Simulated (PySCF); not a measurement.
# C₅H₁₁NOSi₂: what the fields show

```yaml
atoms:
  - { symbol: C, position_ang: [2.7044, 0.9590, 1.4832] }
  - { symbol: C, position_ang: [2.1088, 0.1157, 0.4703] }
  - { symbol: C, position_ang: [1.6301, -0.5976, -0.3665] }
  - { symbol: C, position_ang: [1.0333, -1.4282, -1.3885] }
  - { symbol: C, position_ang: [-0.4298, -1.0903, -1.6074] }
  - { symbol: O, position_ang: [-0.9266, -1.1457, -2.7108] }
  - { symbol: Si, position_ang: [-1.4742, -0.5489, -0.0912] }
  - { symbol: N, position_ang: [-3.0405, -1.0762, -0.5778] }
  - { symbol: Si, position_ang: [-1.2047, 1.7141, 0.3037] }
  - { symbol: H, position_ang: [2.2463, 0.7575, 2.4512] }
  - { symbol: H, position_ang: [3.7742, 0.7619, 1.5510] }
  - { symbol: H, position_ang: [2.5518, 2.0081, 1.2317] }
  - { symbol: H, position_ang: [1.5863, -1.3490, -2.3297] }
  - { symbol: H, position_ang: [1.0576, -2.4751, -1.0651] }
  - { symbol: H, position_ang: [-1.0801, -1.4197, 1.0301] }
  - { symbol: H, position_ang: [-3.8767, -0.7213, -0.1454] }
  - { symbol: H, position_ang: [-3.1941, -1.2490, -1.5593] }
  - { symbol: H, position_ang: [-2.4827, 2.4376, 0.2368] }
  - { symbol: H, position_ang: [-0.6859, 1.9662, 1.6517] }
  - { symbol: H, position_ang: [-0.3027, 2.3914, -0.6322] }
```

Geometry: GFN2-xTB.

The calculation used PBE0/pcSseg-1, SCF density, gas phase, non-relativistic in PySCF.

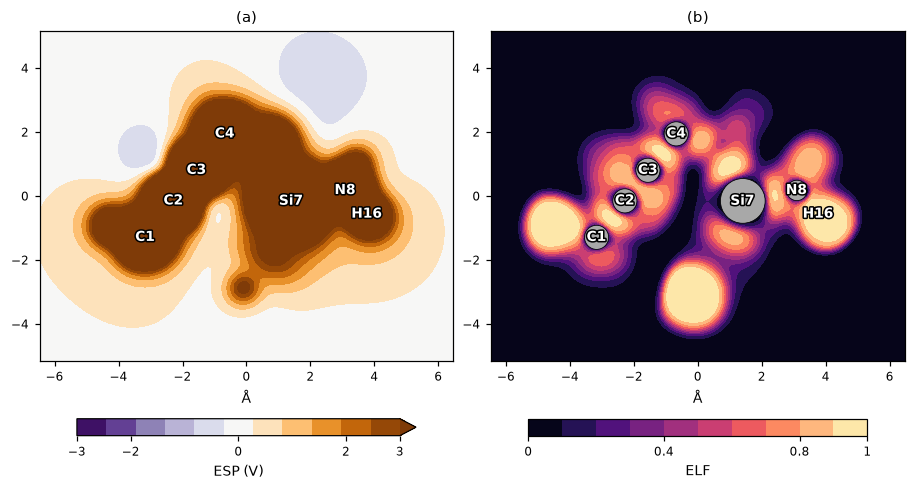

Figure 1. (a) electrostatic potential; (b) electron localisation function on the plane of atoms Si7, N8 and H16. Grey discs cover the atomic cores in the ELF map.

**Describe what can be read from this map.**

The plane passes through C, Si, N and H nuclei.
C–C (1.20 Å): the ELF peaks at about 0.80 between the atoms: a short, multiple covalent bond.
Si–N (1.72 Å): the ELF peaks at about 0.90 between the atoms, as expected for a polar covalent bond.
N–H (1.01 Å): the ELF climbs to about 1 towards the hydrogen, as it does in any bond to H: a covalent bond by its length.
In this plane, outside the dense part of the molecule, the potential is most negative (−0.7 V) near C3.

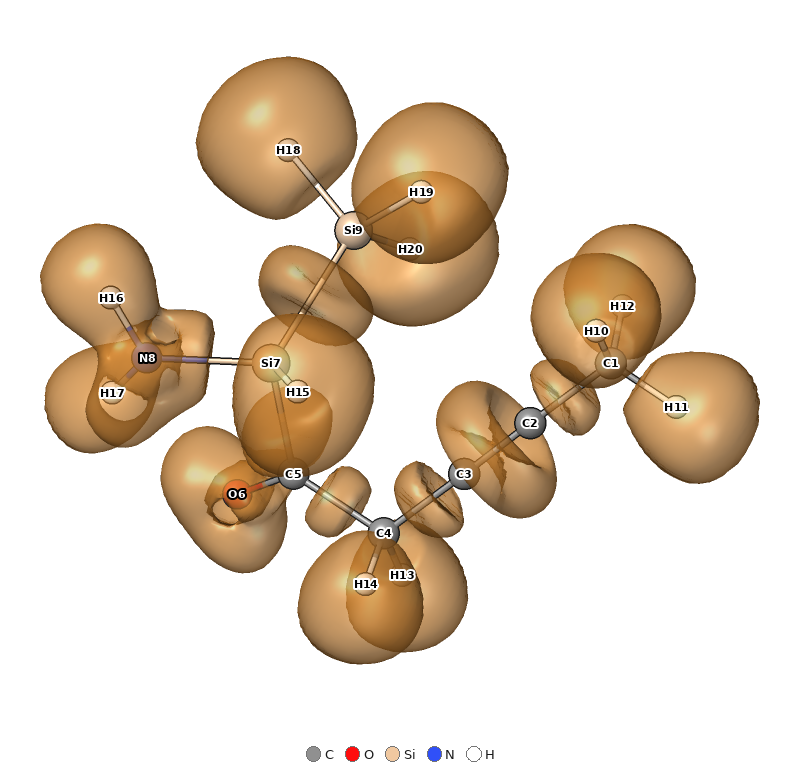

Figure 2. Isosurface of the ELF at 0.75 (orange), seen across its widest extent. Only the valence region is drawn (cores and ρ < 0.01 e/Å³ removed).

**Describe the localisation domains.**

At this value the surface marks out four regions between bonded C–C atoms (shared pairs), one region between bonded C–Si atoms (shared pairs), one region between bonded Si–Si atoms (shared pairs), nine regions around hydrogen nuclei, one region on O in which the atom's valence shell and bonds are merged and one joined region spread over several atoms (H, N), in which their bonds and any lone pairs are merged. Profiles from the grid: C–O (1.21 Å): the ELF peaks at about 0.85 between the atoms (a multiple bond).

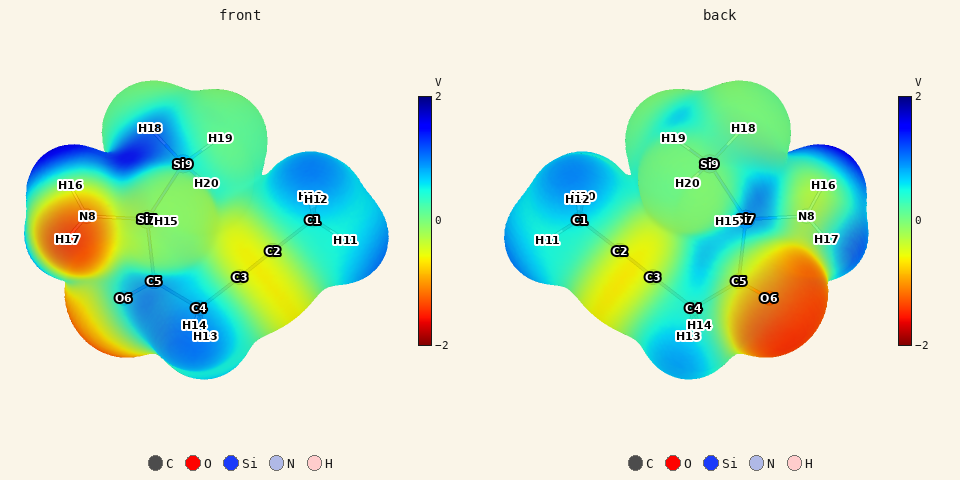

Figure 3. The electrostatic potential painted on the density surface at 0.002 e/bohr³, seen from the front and from behind; the colour scale runs from red (negative) to blue (positive).

**Where is the surface potential most negative and most positive?**

The most negative region (about −1.5 V) lies over O6 and N8, the most positive (about +1.5 V) over Si7 and H16.

The PBE0/pcSseg-1 NMR shielding run behind this (20 atoms in its input) took 98 s on one thread of Arm Neoverse N1, with a peak memory of 1.1 GiB. The host was shared, so the time is rough.
